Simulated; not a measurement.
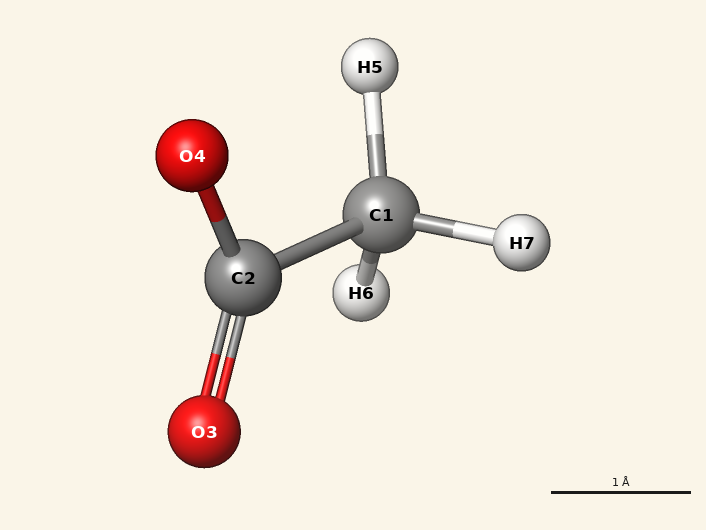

The picture comes from a calculation with the program.

The species has charge −1 and is a spin singlet. Geometry: moved along internal coordinates away from the minimum.

What are the angles C2–C1–H5, C2–C1–H6, C2–C1–H7, H5–C1–H6, H5–C1–H7, H6–C1–H7, C1–C2–O3, C1–C2–O4, O3–C2–O4?

```tsv
angle	degrees
C2–C1–H5	111.3
C2–C1–H6	110.9
C2–C1–H7	108.4
H5–C1–H6	110.5
H5–C1–H7	108.0
H6–C1–H7	107.6
C1–C2–O3	115.4
C1–C2–O4	115.7
O3–C2–O4	128.8
```

Cost: the run behind this (7 atoms in its input) took 2.1 s of wall time on 2 threads (processor not recorded). The program was a development build.
